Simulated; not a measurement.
# Single-point calculation of Al

- system: Al (2 atoms in the cell)
- method: DFT PBE, scalar-relativistic, plane waves, PAW, no spin polarisation

The structure was built on a prototype by a generator; it need not be a known phase. It belongs to a series of runs on one base structure; here: the reference on a denser mesh. Figures and captions count atoms from 1; the log counts them from 0 in places.

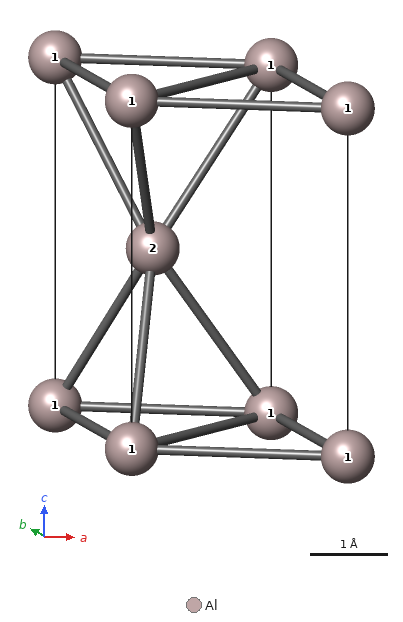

The input geometry (ball-and-stick view of the cell of the calculation, seen slightly off an axis; atoms are numbered from 1 in the order of the input). Near neighbours in the crystal (not all of them lie inside the picture): Al has 12 Al at 2.86 to 2.87 Å.

Input file
```yaml
crystal:
  lattice:
    - [2.8694187012, -2.893e-07, 0.0]
    - [-1.4347091001, 2.4849896339, 0.0]
    - [0.0, 0.0, 4.6674655016]
  atoms:
    - { symbol: Al, position: [0.0, 0.0, 0.0] }
    - { symbol: Al, position: [0.3333333333, 0.6666666667, 0.5] }
basis:
  ecutwfc: 420
kpoints:
  mp_grid: { grid: [30, 30, 20] }
hamiltonian:
  xc: pbe
scf:
  occupations: { method: gaussian, width: 0.1 }
output:
  forces: true
  stress: true
  eigenvalues: true
```

Hardware: 1 thread of Intel Xeon @ 2.50GHz (Skylake/Cascade Lake), 189 GiB of memory available, shared host.

Command:
```bash
dft run input.yaml --threads 1 --pin off --max-ram 2560MiB --backend cpu --events-out ev --progress --plain --runs-dir out
```

What the program printed
```
Engine: dft, x86_64-unknown-linux-gnu
Pseudopotentials: kind: paw
Pseudopotential: Al, paw, valence charge 3, recommended cutoff 420 eV (normal), Al.paw
Functional definition: PBE
  parameter kappa = 0.804
  parameter beta = 0.06672455060314922
  exchange = pbe_x(kappa = kappa, mu = beta*pi^2/3)
  correlation = pbe_c(beta = beta)
Crystal: 2 atoms, lattice volume = 33.281 Å³
Basis set: ecut = 420 eV, 663 PW (Γ), exchange–correlation on 40×40×64 points (8 copies of the dense FFT grid, shifted against one another)
Bands: 7, of which v1, the nominal top of the filled ones, is band 3 counted from 1 (2 counted from 0)
Symmetry: 24 space group operations
Space group: P63/mmc (ITA 194), of the structure as read, at distance tolerance 3.2e-5 Å
k-points: 1001 of 18000
Non-local potential: Al, projectors of the file, l = 0: 2, l = 1: 2, l = 2: 1
PAW form: soft (Blöchl's): semilocal exchange-correlation on the pseudo side does not see the compensation charge
PAW one-centre angular grid: Al, 110 points (default); XC on 64 Gauss nodes
Initial density: superposition of atomic densities (neutral atoms: chi_scale 0, normalization atom), corrected by the library's trained network
Initial wavefunctions: pseudopotential atomic-orbital guess
Functional: x = pbe(κ = 0.804, μ = 0.2195149727645171), c = pbe(β = 0.06672455060314922)
SCF iter   1: F=—  HF=-1074.942589 eV  |F-HF|=—  |Δ(HF+E_count)|=         —  Δρ=1.90e-3  dr2=1.49e-3  ethr=1.77e-3  ⟨swp⟩=5.2  Hψ=56727  notcnv=0
preconditioner: auto → none  [metal: Δε(μ)=0.006 eV  Ē_g=8.908 eV  σ=0.100 eV  W_gap=0.03  n_scr=2 (ndim 8)  ℏωp=15.8 eV  f_vac=0.000  D(μ)=0.80/eV (n_scr^D=2)  sad-step TF]
SCF iter   2: F=—  HF=-1074.942423 eV  |F-HF|=—  |Δ(HF+E_count)|=   1.66e-4  Δρ=1.18e-3  dr2=5.81e-4  ethr=2.48e-5  ⟨swp⟩=1.0  Hψ=15054  notcnv=0
SCF iter   3: F=—  HF=-1074.942265 eV  |F-HF|=—  |Δ(HF+E_count)|=   1.59e-4  Δρ=3.86e-5  dr2=3.13e-7  ethr=9.68e-6  ⟨swp⟩=1.6  Hψ=8071  notcnv=0
SCF iter   4: F=—  HF=-1074.942290 eV  |F-HF|=—  |Δ(HF+E_count)|=   2.49e-5  Δρ=8.55e-6  dr2=1.75e-8  ethr=5.21e-9  ⟨swp⟩=2.0  Hψ=9862  notcnv=0
iter 5 did not close the SCF: its close was put off for the readings that it lacked (scf_convergence_deferred on its scf_iter line)
SCF iter   5: F=-1074.942290 eV  HF=-1074.942290 eV  |F-HF|=2.21e-11  |Δ(HF+E_count)|=   4.70e-9  Δρ=9.47e-7  dr2=1.76e-10  ethr=2.92e-10  ⟨swp⟩=2.0  Hψ=9483  notcnv=0
SCF iter   6: F=-1074.942290 eV  HF=-1074.942290 eV  |F-HF|=2.27e-13  |Δ(HF+E_count)|=  3.16e-11  Δρ=1.28e-7  dr2=4.29e-12  ethr=2.94e-12  ⟨swp⟩=1.6  Hψ=24090  notcnv=0
SCF 1 converged in 6 iterations: F = -1074.942290 eV  dr2 = 4.29e-12
  greatest PAW one-centre occupation: 0.454 electrons in one spin orbital (limit 2), on the Al atom at site 1 (counted from 0), in its partial waves of l = 0
```

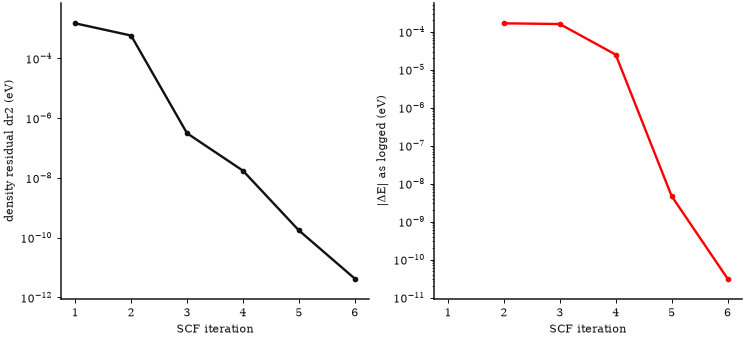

Convergence of the self-consistent field: density residual dr2 and size of the energy change against the SCF iteration. The residual falls at every step.

```
SCF converged after 6 iterations
Free energy (F): -1074.942290 eV
Harris-Foulkes:  -1074.942290 eV  (|F-HF|=2.27e-13)
Internal energy: -1074.938292 eV  (E = F + TS)
E sigma→0 (E₀):  -1074.940291 eV
Entropy (-TS):   -0.003997 eV (-1.999 meV/atom)
Fermi energy:    7.854321 eV
--- Per-component energies (eV) ---
  E_band       = 20.799796
  E_kinetic    = 45.211125
  E_local      = 19.512491  (includes V_loc(G=0)·N_el)
  E_nonlocal   = 20.744848
  E_hartree    = 0.191379
  E_xc         = -79.356204
  E_vxc        = -57.760021  (∫ρ·V_xc dr)
  E_paw        = -934.633653  (= ΣΔE_a)
  E_vpaw       = -7.291400  (= ΣTr[D̂ρ^β])
  E_aug_tail   = -0.000004  (compensation charges beyond the density's cutoff)
  E_ewald      = -146.608274
  E_smearing   = -0.003997  (= −TS)
  E_closure    = -0.000000  (closes the sum)
  Σ components = -1074.942290   (vs F -1074.942290, Δ=0.00e0)
--- Forces (eV/Å), atoms counted from 1 ---
  atom   1  Al     0.00000000    -0.00000000    -0.00000000
  atom   2  Al    -0.00000000     0.00000000     0.00000000
  max |Σ_I F_I| component: 4.63e-18 eV/Å
--- Stress (GPa, compression-positive) ---
       -0.315317       0.000000       0.000000
        0.000000      -0.315317       0.000000
        0.000000       0.000000       0.558971
  P = ⅓ Tr σ = -0.0239 GPa (-0.239 kbar)
--- Band table (eV; the first three rows and the last of 1001) ---
  k-point 0: bands = ["-3.2159", "3.3245", "3.5318", "18.2734", "18.2734", "18.6872", "18.6872"]
  k-point 1: bands = ["-3.1989", "2.7847", "4.1015", "18.2867", "18.2867", "18.7018", "18.7018"]
  k-point 2: bands = ["-3.1480", "2.1838", "4.7922", "18.3264", "18.3264", "18.7454", "18.7454"]
  k-point 1000: bands = ["5.5249", "5.5249", "6.3218", "6.3218", "6.7944", "6.7944", "17.9094"]
```

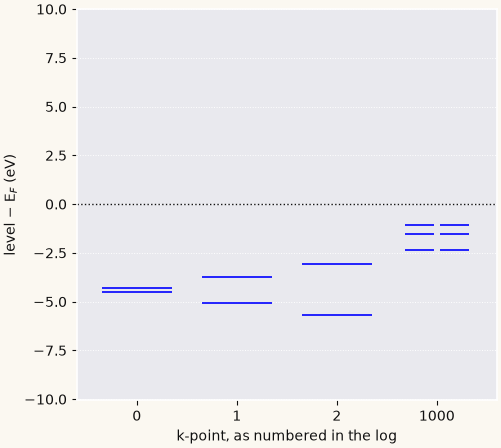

Kohn–Sham levels near the Fermi level (dotted) at the few k-points that the log prints; levels within 0.02 eV of each other stand side by side. The system is metallic on the full mesh.

Key numbers

| quantity | value |
| --- | --- |
| outcome | converged |
| space group (tolerance 0.01 Å) | P6₃/mmc (194) |
| electrons treated | 6 |
| free energy | −1074.9423 eV |
| Fermi energy | 7.854 eV |
| gap on the k-point mesh | none (metallic) |
| pressure | −0.02 GPa |
| largest force (length of the vector) | under 0.001 eV/Å |
| wall time | 32 s |
| peak memory | 0.55 GiB |
